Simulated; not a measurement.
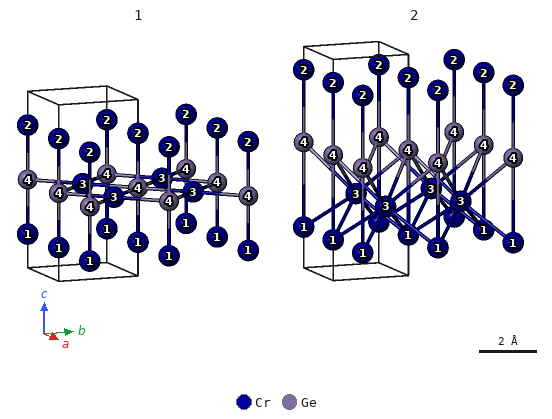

Two geometries of a crystal of Cr$_{3}$Ge (a generated structure, set up in P4/mmm) (coarse preliminary run), drawn at one scale. One is the start of a relaxation, the other its converged end. The picture is a ball-and-stick view of the cell of the calculation, repeated 2 × 2 × 1 with one cell outlined, seen slightly off an axis.

Theory: DFT PBE, scalar-relativistic, plane waves, PAW. Set-up: plane-wave cutoff 420 eV; k-point mesh 6 × 6 × 4; occupations gaussian; smearing width 0.1 eV; collinear spin; cell and atoms relaxed; force threshold 0.04 eV/Å; at most 70 steps.

> Which geometry has the lower energy?

Structure 2 is the relaxed one. The atom that moves furthest relative to the cell is Cr3 (1.17 Å along −c). Largest moves by element: Cr 1.17 Å, Ge 0.54 Å. The volume changes by +13.1 %, with a = b 3.014 → 2.863 Å (−5.0 %), c 6.342 → 7.948 Å (+25.3 %). Among the contacts that change: Cr1–Ge4 1.957 → 3.046 Å, Cr2–Ge4 1.957 → 2.606 Å, Cr3–Ge4 2.131 → 2.644 Å, Cr1–Cr3 2.893 → 2.430 Å. Among the angles between lasting bonds that change: Cr3–Ge4–Cr3 180.0° → 99.9°, Ge4–Cr3–Ge4 180.0° → 99.9°, Cr2–Ge4–Cr3 90.0° → 130.0°. The space group (tolerance 0.01 Å) goes from P4/mmm (No. 123) to P4mm (No. 99). After 19 accepted moves (23 points after the start) the energy has fallen by 6.344 eV per cell of the calculation. The largest force component goes from 9.5 to 0.02 eV/Å. Pressure: 52.67 GPa at the start and 0.22 GPa at the end. The line search rejected the trial steps at points 5, 17 of the run. At 2 points the geometry stayed and the basis and grid were re-selected for the new cell (energy shift of 95.7 meV per cell of the calculation at most each time). The program noted that the starting moments weren't kept. The run may lie on a higher electronic state than the lowest, so the end point isn't shown to be the ground-state structure.

The PBE cell relaxation behind this (4 atoms in its input) took 30 min of wall time on one thread of Intel Xeon at 2.5 GHz (Skylake/Cascade Lake), with a peak memory of 0.45 GiB. The command was `dft run input.yaml --threads 1 --pin off --max-ram 2560MiB --backend cpu --events-out ev --progress --plain --runs-dir out`. The host was shared, and the program was a development build.
